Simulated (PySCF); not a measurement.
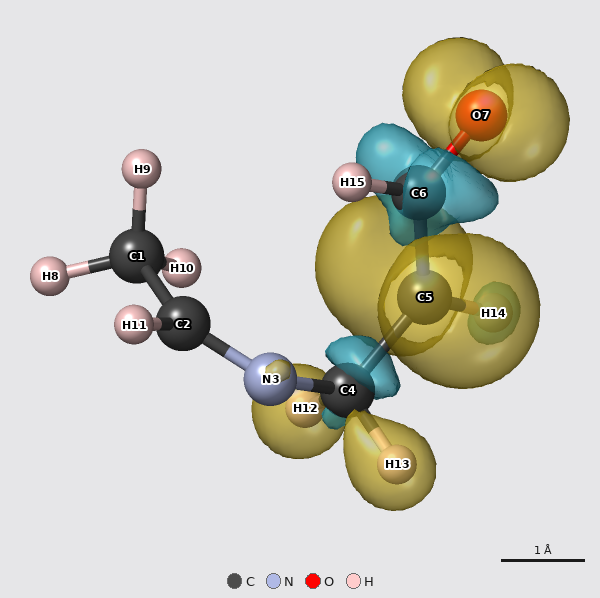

*C5H8NO (SMILES C/C=N\C[CH]C=O) (doublet). Isosurfaces of the spin density at +0.015 (yellow) and −0.015 e/Å³ (cyan), seen across its widest extent.*

Geometry: GFN2-xTB.

These are results of UKS B3LYP, pcH-1 on C H N O, non-relativistic, mean-field spin-orbit, GIAO in PySCF 2.14.0, density-fitted response routines, not measurements.

```xyz
15

C    -1.7177    0.7904    0.1316
C    -1.3324   -0.5694    0.6158
N    -0.4146   -1.3277    0.2198
C     0.4960   -1.0311   -0.8383
C     1.6206   -0.1264   -0.5169
C     1.7676    0.6241    0.6644
O     2.6885    1.4099    0.8785
H    -2.7932    0.8296   -0.0312
H    -1.4738    1.5210    0.9023
H    -1.1961    1.0668   -0.7808
H    -1.9321   -0.9587    1.4340
H    -0.0326   -0.6281   -1.7206
H     0.9179   -1.9954   -1.1607
H     2.4108   -0.0664   -1.2513
H     0.9865    0.4695    1.4314
```

**Which atoms carry the spin?**

The unpaired spin (1 electron) lies mostly on C5 (about 0.5) and O7 (about 0.3), in electrons by Hirshfeld's partition.

The PySCF run behind this (15 atoms in its input) took 85 s on one thread of Arm Neoverse N1, with a peak memory of 0.95 GiB. The host was shared with other jobs.
